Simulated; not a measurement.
The actinium ion Ac²⁺; electrons: [Rn] 7s1 (high spin). Computed with the in-house radial solver: scalar-relativistic Kohn-Sham, LB94 model potential, spin-polarised, spherical densities, finite nucleus.

Wanted: the electron density ρ(r) on a logarithmic scale.

The density falls from 2.1×10⁶ electrons/bohr³ at the inner end (r = 0.00057 bohr) to 0.001 at r = 4.46 bohr, a common measure of the size of an atom or ion. The highest occupied orbital, 7s up (⟨r⟩ = 3.56 bohr, −19.1 eV), is also the most diffuse and sets the fall-off far out: over the last part drawn ln ρ falls by 1.9 per bohr, against 2√(−2ε) = 2.4 for the pure exponential. The steps in the slope mark the shells; the radial density has its minima at 0.018, 0.079 and 0.22 bohr.

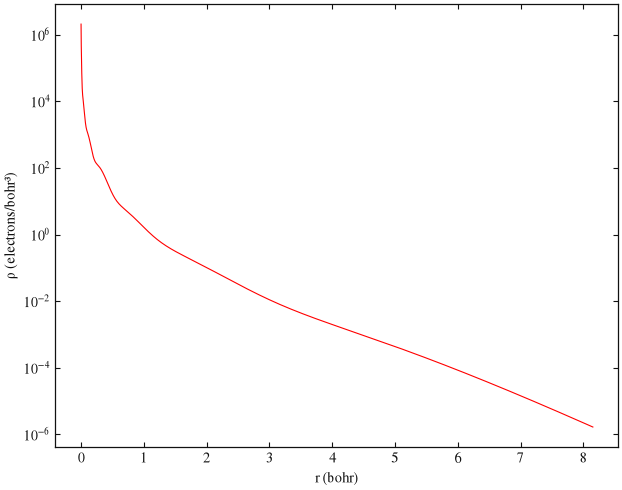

Cost: the run behind this took 13 s (wall time) on one thread (processor not recorded).
